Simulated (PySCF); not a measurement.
# C4H8SSi: runs on many settings, part 2 of 2

PySCF 2.14.0. Atoms count from 0. Earlier steps stand in the parts before.

### Step 4. NMR shieldings: PBE0/pcseg-1

The job: settings as JSON, then the geometry in Å.

```
{"job": {"kind": "nmr", "xc": "PBE0", "basis": "pcseg-1", "pop": false}, "charge": 0, "multiplicity": 1}
C      2.628518     1.241599     0.435066
C      1.631889     0.226489     0.187314
C      0.814300    -0.638044    -0.012254
Si    -0.506603    -1.871529    -0.365892
S     -2.109378    -0.841133    -1.376989
C     -2.444459     0.469761    -0.161422
H      3.569589     0.962411    -0.038230
H      2.791028     1.351138     1.507160
H      2.297366     2.196278     0.026649
H     -1.033238    -2.384475     0.898960
H     -0.090946    -2.889817    -1.315338
H     -3.215300     1.105878    -0.583898
H     -1.537785     1.042649     0.010170
H     -2.795659     0.028324     0.766537
```

Level: GIAO PBE0/pcseg-1 NMR shielding, non-relativistic, gas phase.

Log:

```text
coarse grid: 12552 points
cycle   1  E = -844.2948918633  dE =  4.749e-01  |g| = 3.712e-01  |ddm| = 4.141e+00
cycle   2  E = -844.2926551577  dE =  2.237e-03  |g| = 3.839e-01  |ddm| = 1.061e+00
cycle   3  E = -844.3325205178  dE = -3.987e-02  |g| = 1.115e-01  |ddm| = 5.933e-01
cycle   4  E = -844.3352632229  dE = -2.743e-03  |g| = 4.157e-02  |ddm| = 1.489e-01
cycle   5  E = -844.3357229179  dE = -4.597e-04  |g| = 7.078e-03  |ddm| = 4.739e-02
cycle   6  E = -844.3357369926  dE = -1.407e-05  |g| = 2.195e-03  |ddm| = 1.217e-02
cycle   7  E = -844.3357382370  dE = -1.244e-06  |g| = 4.138e-04  |ddm| = 2.497e-03
final grid: 111480 points
cycle   8  E = -844.3745231722  dE = -1.840e-05  |g| = 6.866e-03  |ddm| = 4.378e-02
cycle   9  E = -844.3745175338  dE =  5.638e-06  |g| = 8.160e-03  |ddm| = 2.049e-02
cycle  10  E = -844.3745359007  dE = -1.837e-05  |g| = 1.113e-03  |ddm| = 1.103e-02
cycle  11  E = -844.3745362121  dE = -3.114e-07  |g| = 3.185e-04  |ddm| = 1.326e-03
cycle  12  E = -844.3745362375  dE = -2.535e-08  |g| = 8.201e-05  |ddm| = 4.716e-04
cycle  13  E = -844.3745362392  dE = -1.707e-09  |g| = 1.706e-05  |ddm| = 8.656e-05
cycle  14  E = -844.3745362393  dE = -9.163e-11  |g| = 3.353e-06  |ddm| = 3.546e-05
converged SCF energy = -844.3745362393

GIAO shielding tensors (ppm)
atom      isotropic    diamagn.    paramagn.     s11        s22        s33       span
  0 C      190.046     250.714     -60.667    180.791    181.233    208.114     27.323
  1 C       84.449     269.328    -184.879     -9.080      2.028    260.399    269.479
  2 C      119.243     252.798    -133.556     36.248     50.791    270.689    234.440
  3 Si     387.977     883.198    -495.222    344.770    389.686    429.473     84.703
  4 S      697.156    1058.802    -361.646    624.007    647.378    820.084    196.077
  5 C      182.362     253.954     -71.592    172.740    174.161    200.185     27.445
  6 H       29.683      25.583       4.100     24.624     27.839     36.587     11.963
  7 H       29.681      27.539       2.142     24.728     27.990     36.325     11.597
  8 H       29.679      29.349       0.330     24.458     28.497     36.083     11.625
  9 H       26.985      30.589      -3.604     22.706     25.529     32.720     10.014
 10 H       27.118      29.499      -2.381     23.182     25.058     33.114      9.931
 11 H       29.683      30.246      -0.564     24.056     26.862     38.130     14.075
 12 H       29.447      34.422      -4.975     23.227     29.129     35.986     12.759
 13 H       29.874      31.710      -1.836     24.868     27.246     37.507     12.639
```

Wall time 11 s (1 thread of Arm Neoverse V1, shared host); peak memory 0.68 GiB.

In short: δ C1 112.5, C2 77.7, C5 14.6, C0 6.9, H9 4.82, H11 2.21 ppm (means over like atoms).

### Step 5. Shielding tensors: PBE0/6-31G

The job, as its differences from that of step 4:

```diff
@@ -1,2 +1,2 @@
-{"job": {"kind": "nmr", "xc": "PBE0", "basis": "pcseg-1", "pop": false}, "charge": 0, "multiplicity": 1}
+{"job": {"kind": "nmr", "xc": "PBE0", "basis": "6-31G", "pop": false, "grid": 1, "scf": {"guess": "huckel"}}, "charge": 0, "multiplicity": 1}
 C      2.628518     1.241599     0.435066
```

Method: GIAO PBE0/6-31G NMR shielding, non-relativistic, gas phase.

Log:

```text
final grid: 53224 points
cycle   1  E = -841.9527333076  dE = -2.126e-01  |g| = 2.848e+00  |ddm| = 5.463e+00
cycle   2  E = -836.9221310766  dE =  5.031e+00  |g| = 3.831e+00  |ddm| = 1.335e+01
cycle   3  E = -843.3595854143  dE = -6.437e+00  |g| = 1.641e+00  |ddm| = 1.312e+01
cycle   4  E = -844.2462219605  dE = -8.866e-01  |g| = 4.496e-01  |ddm| = 2.444e+00
cycle   5  E = -844.2605146050  dE = -1.429e-02  |g| = 3.731e-01  |ddm| = 7.325e-01
cycle   6  E = -844.2957149976  dE = -3.520e-02  |g| = 8.107e-02  |ddm| = 4.704e-01
cycle   7  E = -844.2976511161  dE = -1.936e-03  |g| = 1.609e-02  |ddm| = 1.240e-01
cycle   8  E = -844.2977406649  dE = -8.955e-05  |g| = 3.762e-03  |ddm| = 3.248e-02
cycle   9  E = -844.2977450271  dE = -4.362e-06  |g| = 8.690e-04  |ddm| = 7.682e-03
cycle  10  E = -844.2977452967  dE = -2.695e-07  |g| = 2.097e-04  |ddm| = 1.814e-03
cycle  11  E = -844.2977453118  dE = -1.511e-08  |g| = 6.613e-05  |ddm| = 4.183e-04
cycle  12  E = -844.2977453129  dE = -1.144e-09  |g| = 1.482e-05  |ddm| = 8.342e-05
cycle  13  E = -844.2977453130  dE = -5.798e-11  |g| = 2.445e-06  |ddm| = 2.526e-05
converged SCF energy = -844.2977453130

GIAO shielding tensors (ppm)
atom      isotropic    diamagn.    paramagn.     s11        s22        s33       span
  0 C      195.146     249.826     -54.680    186.839    187.414    211.186     24.347
  1 C       94.686     262.771    -168.085      4.990     14.437    264.631    259.641
  2 C      129.077     287.259    -158.183     50.701     63.869    272.659    221.958
  3 Si     464.505     881.685    -417.179    419.225    464.583    509.709     90.484
  4 S      752.413    1056.508    -304.094    686.151    717.498    853.591    167.439
  5 C      186.807     256.190     -69.383    176.875    178.310    205.237     28.362
  6 H       30.970      27.708       3.262     25.908     29.198     37.806     11.898
  7 H       30.979      28.681       2.298     26.070     29.329     37.538     11.468
  8 H       30.962      29.471       1.491     25.781     29.814     37.291     11.510
  9 H       28.464      29.185      -0.722     24.207     26.623     34.560     10.352
 10 H       28.644      28.735      -0.092     24.294     26.287     35.350     11.056
 11 H       30.905      31.689      -0.784     25.181     27.758     39.776     14.595
 12 H       30.765      33.176      -2.410     24.188     30.631     37.477     13.288
 13 H       31.187      32.001      -0.814     25.996     28.636     38.929     12.933
```

Run time: 4.8 s. Hardware: 1 thread of Arm Neoverse V1, shared host; peak memory 0.43 GiB.

This run: δ C1 107.0, C2 72.7, C5 14.9, C0 6.6, H9 4.52, H11 2.12 ppm (means over like atoms).

### Step 6. Spin-spin couplings: BHandHLYP/def2-SVPD

The job, as its differences from that of step 5:

```diff
@@ -1,2 +1,2 @@
-{"job": {"kind": "nmr", "xc": "PBE0", "basis": "6-31G", "pop": false, "grid": 1, "scf": {"guess": "huckel"}}, "charge": 0, "multiplicity": 1}
+{"job": {"kind": "j", "xc": "BHandHLYP", "basis": "def2-SVPD", "scf": {"diis": false, "max_cycle": 88}}, "charge": 0, "multiplicity": 1}
 C      2.628518     1.241599     0.435066
```

Level: BHandHLYP/def2-SVPD indirect spin-spin coupling, non-relativistic, gas phase.

Log:

```text
final grid: 111480 points
cycle   1  E = -844.4323468494  dE =  5.393e-01  |g| = 3.482e-01  |ddm| = 6.527e+00
cycle   2  E = -844.4546438979  dE = -2.230e-02  |g| = 2.529e-01  |ddm| = 1.822e+00
cycle   3  E = -844.4513267844  dE =  3.317e-03  |g| = 2.905e-01  |ddm| = 9.291e-01
cycle   4  E = -844.4309347206  dE =  2.039e-02  |g| = 4.037e-01  |ddm| = 1.040e+00
cycle   5  E = -844.3714834545  dE =  5.945e-02  |g| = 6.348e-01  |ddm| = 1.603e+00
cycle   6  E = -844.2077294556  dE =  1.638e-01  |g| = 1.008e+00  |ddm| = 2.383e+00
cycle   7  E = -843.8599551497  dE =  3.478e-01  |g| = 1.519e+00  |ddm| = 4.437e+00
cycle   8  E = -843.1057229601  dE =  7.542e-01  |g| = 2.188e+00  |ddm| = 5.828e+00
cycle   9  E = -839.0749344974  dE =  4.031e+00  |g| = 3.902e+00  |ddm| = 1.143e+01
cycle  10  E = -805.8335174845  dE =  3.324e+01  |g| = 8.135e+00  |ddm| = 3.004e+01
[... 68 cycles left out ...]
cycle  79  E = -639.8296281450  dE = -3.515e+02  |g| = 9.660e+00  |ddm| = 2.463e+03
cycle  80  E = -288.3509715983  dE =  3.515e+02  |g| = 2.073e+01  |ddm| = 2.463e+03
cycle  81  E = -639.8296281450  dE = -3.515e+02  |g| = 9.660e+00  |ddm| = 2.463e+03
cycle  82  E = -288.3509715984  dE =  3.515e+02  |g| = 2.073e+01  |ddm| = 2.463e+03
cycle  83  E = -639.8296281450  dE = -3.515e+02  |g| = 9.660e+00  |ddm| = 2.463e+03
cycle  84  E = -288.3509715984  dE =  3.515e+02  |g| = 2.073e+01  |ddm| = 2.463e+03
cycle  85  E = -639.8296281450  dE = -3.515e+02  |g| = 9.660e+00  |ddm| = 2.463e+03
cycle  86  E = -288.3509715984  dE =  3.515e+02  |g| = 2.073e+01  |ddm| = 2.463e+03
cycle  87  E = -639.8296281450  dE = -3.515e+02  |g| = 9.660e+00  |ddm| = 2.463e+03
cycle  88  E = -288.3509715984  dE =  3.515e+02  |g| = 2.073e+01  |ddm| = 2.463e+03
SCF not converged, last energy = -288.3509715984
```

It took 78 s on 1 thread of Arm Neoverse V1, shared host; peak memory 0.72 GiB.

Why it failed: The SCF swings between two densities 351.48 Eh apart: plain iteration without DIIS overshoots. The remedy is to turn DIIS on. Numbers printed on the way are no properties of the molecule.

### Step 7. Comparing the runs: NMR shifts

Shifts (ppm) of some atoms, chosen among heavy atoms and hydrogens apart, means over like atoms, with basis size and wall time:

| run | C1 | C2 | C5 | C0 | H9 | H11 | Si3 | functions | time |
| --- | --- | --- | --- | --- | --- | --- | --- | --- | --- |
| BLYP/pcSseg-0 | 111.5 | 76.6 | 18.2 | 6.1 | 4.91 | 1.88 | -91.6 | 78 | 18 s |
| PBE0/pcseg-1 | 112.5 | 77.7 | 14.6 | 6.9 | 4.82 | 2.21 | -47.4 | 132 | 11 s |
| PBE0/6-31G | 107.0 | 72.7 | 14.9 | 6.6 | 4.52 | 2.12 | -22.5 | 78 | 4.8 s |

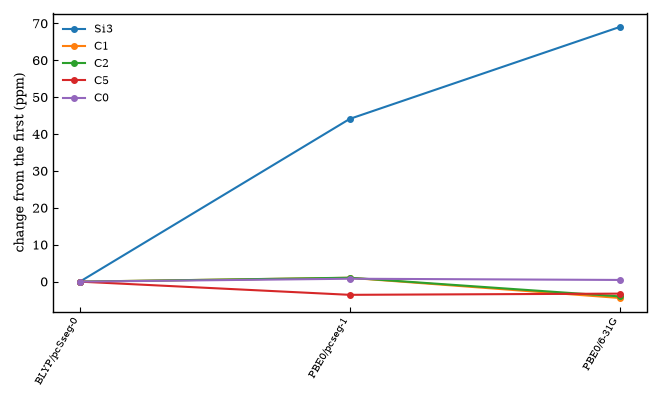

How five of the tabulated atoms move from run to run.

### Step 8. What came out

The summary covers parts 1 to 2.

| quantity | value |
| --- | --- |
| ¹³C shifts against TMS (BLYP/pcSseg-0) | 111.5, 76.6, 18.2, 6.1 ppm |
| ¹H shifts against TMS (BLYP/pcSseg-0, means over atoms taken as alike) | 4.91, 2.02, 1.88 ppm |
| ²⁹Si shifts against TMS (BLYP/pcSseg-0) | -91.6 ppm |
| shieldings of S (BLYP/pcSseg-0) | S4 703.2 ppm |
| potential on the surface of density 0.002 e/bohr³, 1st and 99th percentile | -1.30 V and 1.06 V |
| largest coupling of the table (BLYP/def2-TZVP) | ¹J(Si,H) Si3–H9, -204.9 Hz (mean over like pairs) |
| range of the shift of Si3 | -91.6 to -22.5 ppm |
| property runs in this session | 5, of which 1 failed and 0 gave unsound results |

In words: Single values in the summary come from the first sound run of each kind (BLYP/pcSseg-0; BLYP/def2-TZVP), which need not be the best level. At BLYP/pcSseg-0: The largest span, 279 ppm, is at C1, where the paramagnetic term is -207 ppm. By nearest atom (BLYP/pcSseg-0), the HOMO sits on S4 82 % and the LUMO on C1 23 %; C2 18 %. Of the pairs tabulated at BLYP/def2-TZVP, Si3–H9 (mean over like pairs) couples most strongly (-204.9 Hz; Fermi contact -205.1 Hz). Couplings across rotatable bonds belong to this one conformer; where others are populated, the observed values are averages. Among the atoms with a shift in every run: Across the 3 runs the shift of Si3 moves most, between -91.6 (BLYP/pcSseg-0) and -22.5 ppm (PBE0/6-31G). Couplings from bases without tight functions are rough.
